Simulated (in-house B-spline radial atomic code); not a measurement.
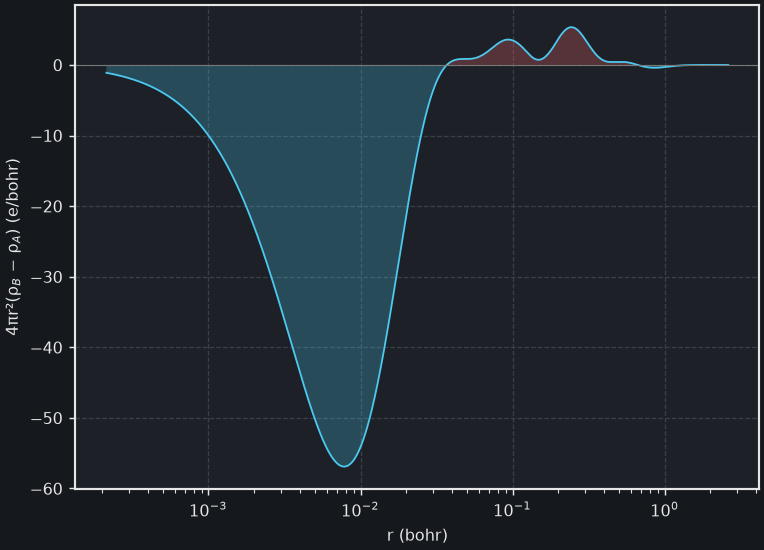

The Pu²²⁺ ion was computed in two configurations: 1s1 2s2 2p6 3s2 3p6 3d10 4s2 4p6 4d10 4f14 5s2 5p6 5d5 (open shells shared over both j by 2j + 1); [Xe] 4f13 5d5 (4f5/2: 5, 4f7/2: 8, 5d3/2: 2, 5d5/2: 3). The calculation used an in-house B-spline radial code at this level: Dirac-Hartree-Fock, average of configuration, Fermi nucleus, basis-set limit.

The plot shows the radial density of run B less that of run A; on the logarithmic r axis, areas aren't charges.

Question: Which run is A and which is B? Where does the charge move?

Answer: A is [Xe] 4f13 5d5 (4f5/2: 5, 4f7/2: 8, 5d3/2: 2, 5d5/2: 3); B is 1s1 2s2 2p6 3s2 3p6 3d10 4s2 4p6 4d10 4f14 5s2 5p6 5d5 (open shells shared over both j by 2j + 1). B holds 1.1 electrons more than A where the difference is positive (most at r = 0.24 bohr) and 1.1 electrons fewer where it is negative (most at r = 0.0078 bohr), with no net change. The energy of B less that of A is 122.2 keV.

Run times: of two timed runs behind this, the shorter needed 0.95 s of wall time and the longer 0.97 s, on one thread (processor not recorded).
